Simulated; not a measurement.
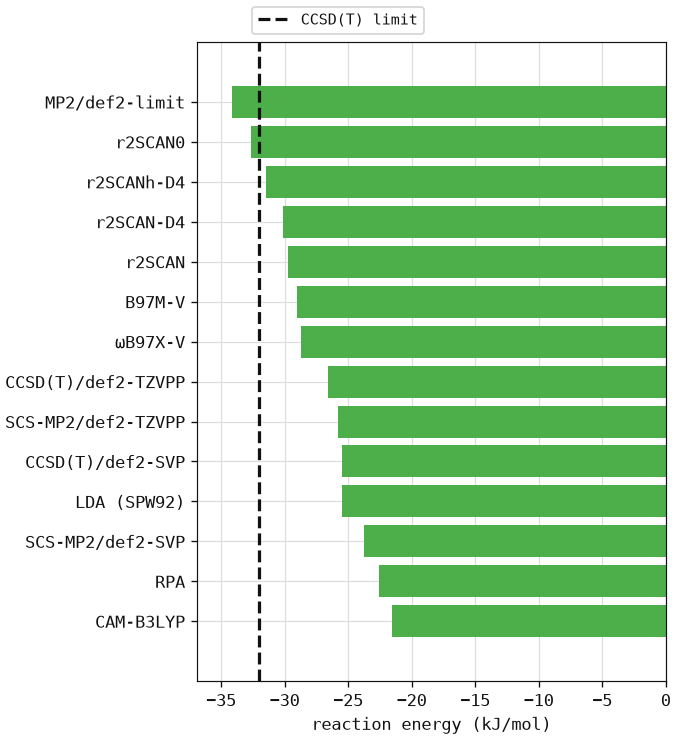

Electronic reaction energy of AlSiPH₆O ([OH][AlH][SiH2]P) + HCl (Cl) → AlSiPH₅Cl (P[SiH2][AlH][Cl]) + H₂O (O) (SMILES in brackets) at several levels (functionals in def2-TZVPP unless a basis is named), isolated molecules at PBE0-D4 triple-zeta geometries, minima by their frequencies, no zero-point or thermal terms. The line is frozen-core CCSD(T) at the basis limit (MP2 extrapolated from triple and quadruple zeta, plus CCSD(T) less MP2 in a smaller set). RPA holds a correlation term that converges slowly with the basis, so part of the distance to the limit is basis error. No dispersion term is added to r2SCAN0, r2SCAN and CAM-B3LYP. The distance of CCSD(T)/def2-TZVPP, SCS-MP2/def2-TZVPP, CCSD(T)/def2-SVP and SCS-MP2/def2-SVP to the limit includes basis error. The limit lies 5.4 kJ/mol from CCSD(T)/def2-TZVPP, so the line itself is uncertain by a part of that.

Which level comes closest to the line (CCSD(T) limit), and which misses most?

Answer. Closest r2SCANh-D4 (−31.5 kJ/mol) and r2SCAN0 (−32.6 kJ/mol), against −32.0 kJ/mol; farthest CAM-B3LYP (−21.6 kJ/mol).

What range do the values span, the line included?

Answer. From −34.2 kJ/mol (MP2/def2-limit) to −21.6 kJ/mol (CAM-B3LYP).

Note: one conformer of each flexible molecule.
